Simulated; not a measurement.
C₂H₇FOSi₂: several calculations on one system

**1. Relaxation**

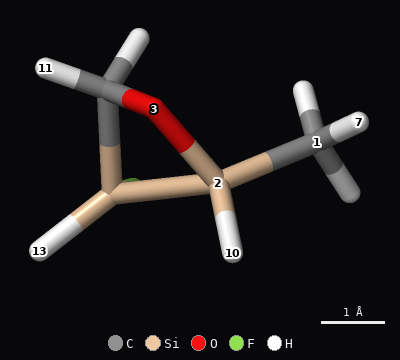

This is the input geometry for a relaxation of C₂H₇FOSi₂. A stick model, seen at a tilt.

The run was meant to prepare an end point of a later path (torsion) calculation, from a guessed geometry; whether the relaxed structure still is that end point isn't judged here.

These are results of an electronic-structure code, RKS PBE0-D4/STO-3G, not measurements.

Input
```yaml
crystal:
  periodic: [false, false, false]
  atoms:
    - { symbol: C, position_ang: [-0.1846, -1.0031, 1.7064] }
    - { symbol: Si, position_ang: [0.821, -0.0135, 0.5401] }
    - { symbol: O, position_ang: [1.0214, -0.7298, -0.9696] }
    - { symbol: C, position_ang: [-0.0529, -0.1908, -1.6567] }
    - { symbol: Si, position_ang: [-0.2147, 1.45, -0.733] }
    - { symbol: F, position_ang: [-1.7236, 1.8315, -0.3228] }
    - { symbol: H, position_ang: [0.3131, -1.8437, 2.0736] }
    - { symbol: H, position_ang: [-1.1193, -1.2845, 1.2131] }
    - { symbol: H, position_ang: [-0.5126, -0.3398, 2.6064] }
    - { symbol: H, position_ang: [2.1289, 0.4047, 1.1517] }
    - { symbol: H, position_ang: [0.0597, -0.0842, -2.7031] }
    - { symbol: H, position_ang: [-0.9851, -0.8433, -1.5174] }
    - { symbol: H, position_ang: [0.4693, 2.6117, -1.3739] }
basis:
  gaussian: { orbitals: STO-3G }
hamiltonian:
  xc: pbe0
  dispersion: d4
relax:
  f_tol: 0.015
  max_steps: 40
```

Command:
```bash
dft run input.yaml --threads 1 --pin off --max-ram 2048MiB --backend cpu --events-out ev --progress --plain --runs-dir out
```

Question: What does the optimiser find from here?

Answer: H12 moves most after the best rigid fit: 0.59 Å. Largest moves by element: H 0.59 Å, O 0.31 Å, F 0.25 Å, C 0.22 Å, Si 0.13 Å. Near-neighbour distances that change, for instance: O3–C4 1.384 → 1.483 Å, Si2–O3 1.683 → 1.755 Å, C1–H9 1.165 → 1.095 Å, C1–H7 1.044 → 1.095 Å. Bond angles that change, for instance: O3–C4–H11 116.6° → 109.6°, Si2–Si5–F6 116.9° → 122.2°, Si2–Si5–H13 123.4° → 118.8°. Among other motions, torsion angles change about O3–C4 by about 20°. The energy falls by 83.2 kJ/mol in 10 geometry steps. Largest force component: 4.3 eV/Å at the start, 0.0024 eV/Å at the end. The run took 15 s on 1 thread of AMD EPYC 9R45 96-Core Processor (Zen 5), on a shared host, peak memory 0.17 GiB.

Step by step:

| step | E − E(0), kJ/mol | largest force component, eV/Å |
| --- | --- | --- |
| 0 | 0.00 | 4.2656 |
| 1 | -71.69 | 1.7038 |
| 2 | -79.71 | 0.3805 |
| 3 | -81.60 | 0.1680 |
| 4 | -82.35 | 0.1475 |
| 5 | -82.87 | 0.1613 |
| 6 | -83.09 | 0.0991 |
| 7 | -83.18 | 0.0675 |
| 8 | -83.21 | 0.0212 |
| 9 | -83.21 | 0.0182 |
| 10 | -83.22 | 0.0024 |

The structure at the end:

```xyz
13

C    -0.1556   -0.9504    1.9189
Si    0.7474   -0.0383    0.5532
O     0.8041   -0.9544   -0.9433
C    -0.0502   -0.1295   -1.8314
Si   -0.3393    1.4197   -0.7540
F    -1.9104    1.8297   -0.4933
H     0.3746   -1.8684    2.1918
H    -1.1713   -1.2275    1.6223
H    -0.2268   -0.3300    2.8182
H     2.0900    0.2382    1.0347
H     0.4739    0.0503   -2.7903
H    -0.9843   -0.6723   -2.0846
H     0.3685    2.5979   -1.2275
```

The end point in the same view:

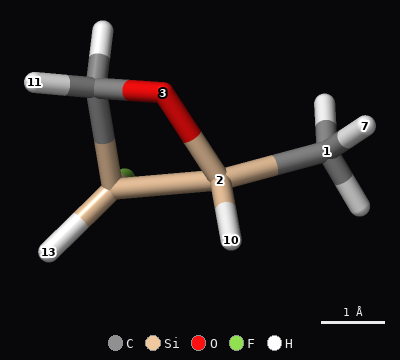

Limits of the set-up: STO-3G is a minimal basis, so the numbers are rough.

**2. Relaxation**

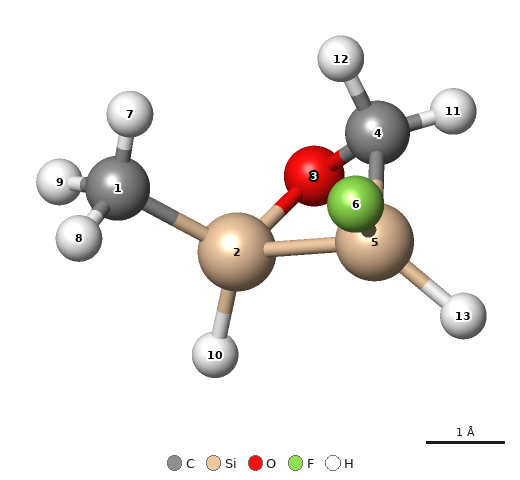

C2H7FOSi2, before the relaxation. The picture is a ball-and-stick view, seen at a tilt.

The run was meant to prepare an end point of a later path (torsion) calculation, from a guessed geometry; whether the relaxed structure still is that end point isn't judged here.

Level of theory: RKS PBE0-D4/STO-3G.

The input:
```yaml
crystal:
  periodic: [false, false, false]
  atoms:
    - { symbol: C, position_ang: [-0.1846, -1.0031, 1.7064] }
    - { symbol: Si, position_ang: [0.821, -0.0135, 0.5401] }
    - { symbol: O, position_ang: [2.38711, 0.29225, 1.07514] }
    - { symbol: C, position_ang: [3.06308, -0.7842, 0.52644] }
    - { symbol: Si, position_ang: [1.97889, -1.08444, -0.99212] }
    - { symbol: F, position_ang: [1.60232, -2.62949, -1.24028] }
    - { symbol: H, position_ang: [0.3131, -1.8437, 2.0736] }
    - { symbol: H, position_ang: [-1.1193, -1.2845, 1.2131] }
    - { symbol: H, position_ang: [-0.5126, -0.3398, 2.6064] }
    - { symbol: H, position_ang: [0.10721, 1.24003, 0.11735] }
    - { symbol: H, position_ang: [4.08571, -0.63566, 0.30027] }
    - { symbol: H, position_ang: [3.03819, -1.67935, 1.24216] }
    - { symbol: H, position_ang: [2.45958, -0.44766, -2.2537] }
basis:
  gaussian: { orbitals: STO-3G }
hamiltonian:
  xc: pbe0
  dispersion: d4
relax:
  f_tol: 0.015
  max_steps: 40
```

Launched with:
```bash
dft run input.yaml --threads 1 --pin off --max-ram 2048MiB --backend cpu --events-out ev --progress --plain --runs-dir out
```

**Where does the relaxation end?**

The largest move after the best rigid fit is that of H12, 0.57 Å. By element the largest moves are H 0.57 Å, O 0.30 Å, C 0.24 Å, F 0.23 Å, Si 0.13 Å. Among the contacts that change: O3–C4 1.384 → 1.483 Å, Si2–O3 1.683 → 1.755 Å, C1–H9 1.165 → 1.095 Å, Si2–H10 1.503 → 1.453 Å. Bond angles that change, for instance: O3–C4–H11 116.6° → 109.6°, Si2–Si5–F6 116.9° → 122.3°, Si2–Si5–H13 123.4° → 118.8°. Among other motions, torsion angles change about O3–C4 by about 20°. After 10 geometry steps the energy has fallen by 0.861 eV. The largest force component goes from 4.3 to 0.0023 eV/Å.

Final geometry:

```xyz
13

C    -0.4066   -0.9264    1.6991
Si    0.8177   -0.0545    0.5795
O     2.4037    0.1076    1.3141
C     3.2236   -0.7794    0.4539
Si    1.9916   -1.2061   -0.9408
F     1.7422   -2.8088   -1.2125
H    -0.0472   -1.9123    2.0077
H    -1.3667   -1.0637    1.1912
H    -0.5927   -0.3404    2.6048
H     0.2620    1.2516    0.2689
H     4.1383   -0.2444    0.1322
H     3.5671   -1.6659    1.0264
H     2.3067   -0.5705   -2.2096
```

The end point in the same view:

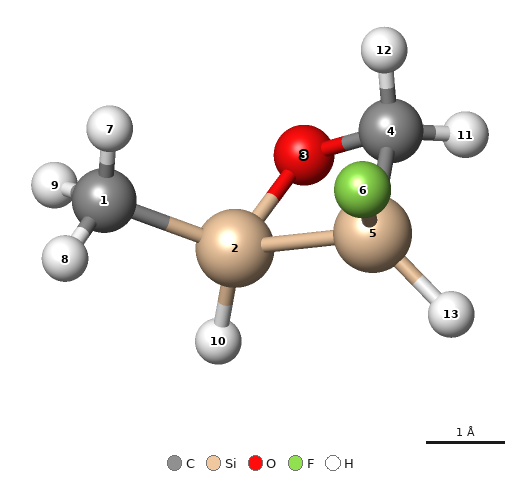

Limits of the set-up: STO-3G is a minimal basis, so the numbers are rough.

**3. Path**

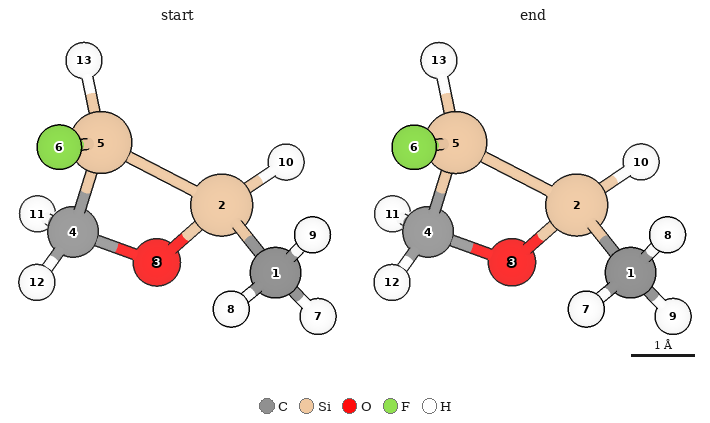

The two relaxed end points of a path for C₂H₇FOSi₂. Style: ball-and-stick. Shown from a free direction.

Computed with RKS PBE0-D4/STO-3G.

The input:
```yaml
crystal:
  periodic: [false, false, false]
  atoms:
    - { symbol: C, position_ang: [-0.152685, -0.950332, 1.919204] }
    - { symbol: Si, position_ang: [0.748416, -0.038719, 0.551798] }
    - { symbol: O, position_ang: [0.801857, -0.954816, -0.944739] }
    - { symbol: C, position_ang: [-0.053596, -0.129393, -1.831329] }
    - { symbol: Si, position_ang: [-0.339878, 1.419961, -0.753312] }
    - { symbol: F, position_ang: [-1.910275, 1.830855, -0.489775] }
    - { symbol: H, position_ang: [0.377544, -1.868641, 2.191067] }
    - { symbol: H, position_ang: [-1.16908, -1.226887, 1.624441] }
    - { symbol: H, position_ang: [-0.221852, -0.329916, 2.818589] }
    - { symbol: H, position_ang: [2.092043, 0.236978, 1.030947] }
    - { symbol: H, position_ang: [0.468844, 0.05007, -2.791158] }
    - { symbol: H, position_ang: [-0.988514, -0.671719, -2.082864] }
    - { symbol: H, position_ang: [0.367777, 2.597759, -1.228068] }
basis:
  gaussian: { orbitals: STO-3G }
hamiltonian:
  xc: pbe0
  dispersion: d4
neb:
  order_check: false
  images: 5
  f_tol: 0.05
  max_iterations: 60
  initial_path: idpp
  final_atoms:
    - { symbol: C, position_ang: [-0.16227685, -0.92516261, 1.93084675] }
    - { symbol: Si, position_ang: [0.71962224, 0.03998458, 0.58793712] }
    - { symbol: O, position_ang: [0.93183453, -0.89436829, -0.88286259] }
    - { symbol: C, position_ang: [0.05026963, -0.16773931, -1.82841456] }
    - { symbol: Si, position_ang: [-0.4291205, 1.36866757, -0.80145416] }
    - { symbol: F, position_ang: [-2.04163126, 1.63909109, -0.62464959] }
    - { symbol: H, position_ang: [-1.13397674, -1.29806845, 1.59445462] }
    - { symbol: H, position_ang: [-0.33097148, -0.29771553, 2.81199092] }
    - { symbol: H, position_ang: [0.43431299, -1.78652067, 2.247767] }
    - { symbol: H, position_ang: [2.00660146, 0.4470849, 1.12541449] }
    - { symbol: H, position_ang: [0.60148532, 0.04084771, -2.76599513] }
    - { symbol: H, position_ang: [-0.81797325, -0.79806177, -2.11193307] }
    - { symbol: H, position_ang: [0.19242491, 2.59716079, -1.2683008] }
```

Launched with:
```bash
dft run input.yaml --threads 1 --pin off --max-ram 2048MiB --backend cpu --events-out ev --progress --plain --runs-dir out
```

### Predict the minimum-energy path and its barrier.

The two ends have the same energy, and the highest point, image 3, lies 3.45 kJ/mol above the start. The motion is a rotation about the C1–Si2 bond by about 120°. No bond forms or breaks between the ends. The band converged in 4 iterations. The largest component of the band force went from 0.69 to 0.017 eV/Å. The climbing image converged on the top of the path. Its vibrational analysis gives one imaginary mode (122i cm⁻¹), as a transition state must have.

Energies of the converged images:

| image | path (Å) | E (kJ/mol) |
| --- | --- | --- |
| 0 | 0.00 | 0.00 |
| 1 | 0.59 | 0.84 |
| 2 | 1.18 | 2.57 |
| 3 | 1.76 | 3.45 |
| 4 | 2.34 | 2.61 |
| 5 | 2.92 | 0.89 |
| 6 | 3.50 | 0.00 |

The geometry at the top of the path:

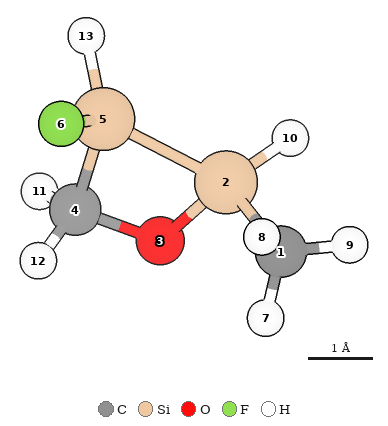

Limits of the set-up: STO-3G is a minimal basis, so the numbers are rough.
